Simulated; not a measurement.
```
Yb Rh
1.0
     7.52484    0.00000    0.00000
     0.00000    7.52484    0.00000
     0.00000    0.00000    7.52484
Yb Rh
8 16
Cartesian
  0.0000 0.0000 0.0000
  3.7624 3.7624 0.0000
  3.7624 0.0000 3.7624
  0.0000 3.7624 3.7624
  1.8812 1.8812 1.8812
  5.6436 5.6436 1.8812
  5.6436 1.8812 5.6436
  1.8812 5.6436 5.6436
  4.7030 0.9406 0.9406
  0.9406 4.7030 0.9406
  0.9406 0.9406 4.7030
  4.7030 4.7030 4.7030
  6.5842 2.8218 0.9406
  2.8218 6.5842 0.9406
  2.8218 2.8218 4.7030
  6.5842 6.5842 4.7030
  6.5842 0.9406 2.8218
  2.8218 4.7030 2.8218
  2.8218 0.9406 6.5842
  6.5842 4.7030 6.5842
  4.7030 2.8218 2.8218
  0.9406 6.5842 2.8218
  0.9406 2.8218 6.5842
  4.7030 6.5842 6.5842
```

Space group Fd-3m; a generated structure, not necessarily the stable one; computed without spin polarisation; no Hubbard U on the f states and no spin–orbit coupling.

Method: DFT PBE, scalar-relativistic, plane waves, PAW.

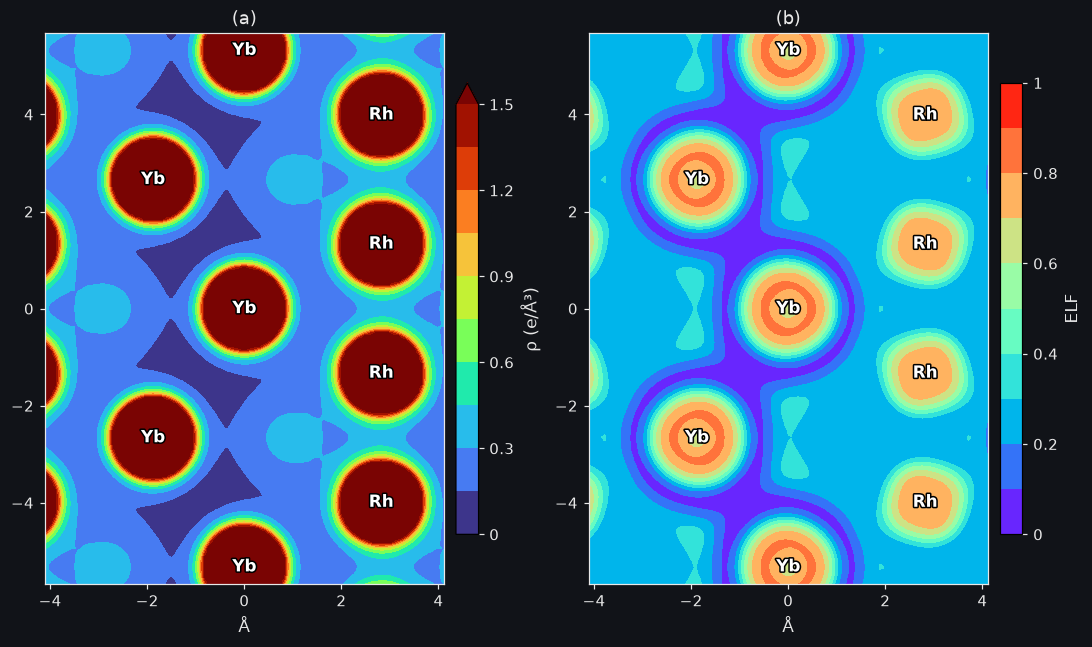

YbRh2. (a) valence electron density; (b) electron localisation function on the (011) plane of the conventional cell.

> What does the map show?

- The plane passes through Yb and Rh nuclei.
- Rh–Rh (2.66 Å): ρ is about 0.38 e/Å³ halfway; the ELF is about 0.25 at the midpoint (no localised pair shows between them).
- Yb–Rh (3.12 Å): the density is about 0.17 e/Å³ at the midpoint; the ELF is about 0.20 at the midpoint (no shared electron pair shows on this line).
- Yb–Yb (3.26 Å): ρ is about 0.09 e/Å³ halfway; the ELF is about 0.05 at the midpoint (no localised pair shows between them).
- Between the atoms the lowest density in this plane is 0.09 e/Å³.
- The features right at Yb and Rh lie inside the PAW spheres, where the map follows smoothed inner orbitals and isn't to be read closely.

> What Bader charges does the calculation give?

Electrons move from Yb towards Rh. Bader charges: Yb +1.34 and Rh −0.67 e.

> Metal or insulator at this level of theory?

It is gapless in this calculation (a metal or semimetal).

The PBE single point behind this (6 atoms in its input) took 75 s on one thread of Intel Xeon at 2.7 GHz, with a peak memory of 0.67 GiB. The command was `dft run input.yaml --threads 1 --pin off --max-ram 2560MiB --backend cpu --events-out ev --progress --plain --runs-dir out`. The host was shared with other jobs. The program was a development build.
